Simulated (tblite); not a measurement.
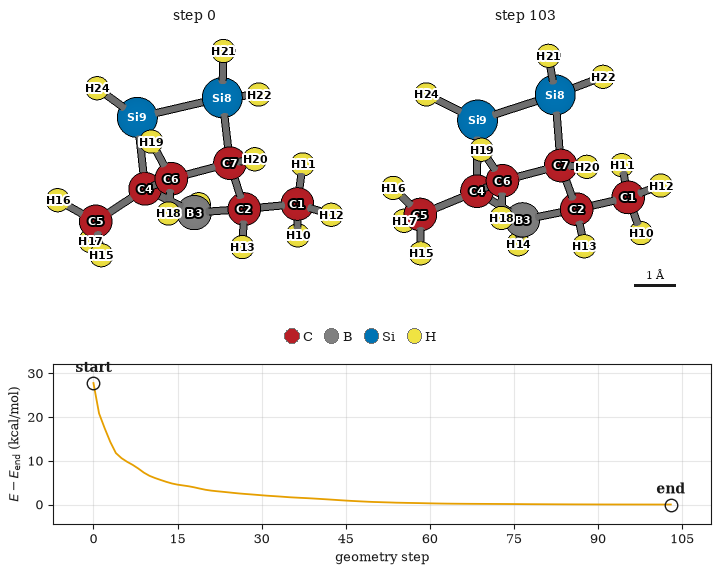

First and last geometry of a relaxation of C$_{6}$H$_{15}$BSi$_{2}$, with the history of the run. Style: ball-and-stick. Shown face on.

Computed with GFN2-xTB geometry optimisation, gas phase (tblite 0.8.0). 

**Read the history and describe the run.**

It converged. The largest move after the best rigid fit is that of an H atom, 1.06 Å. By element the largest moves are H 1.06 Å, Si 0.35 Å, C 0.24 Å, B 0.20 Å. Near-neighbour distances that change, for instance: C–Si 1.865 → 1.958 Å, C–C 1.470 → 1.522 Å, C–C 1.497 → 1.546 Å, Si–Si 2.268 → 2.313 Å. Bond angles that change, for instance: Si–Si–H 110.8° → 120.9°, H–Si–H 114.8° → 105.4°, Si–Si–H 111.9° → 120.8°. Among other motions, torsion angles change about C–C by about 25°, C–C by about 20°. Over 103 geometry steps the energy falls by 27.8 kcal/mol.

Time and hardware: the GFN2-xTB geometry optimisation behind this (24 atoms in its input) took 2.1 s on one thread of Arm Neoverse N1, with a peak memory of 0.18 GiB. The host was shared with other jobs, which can slow a run.
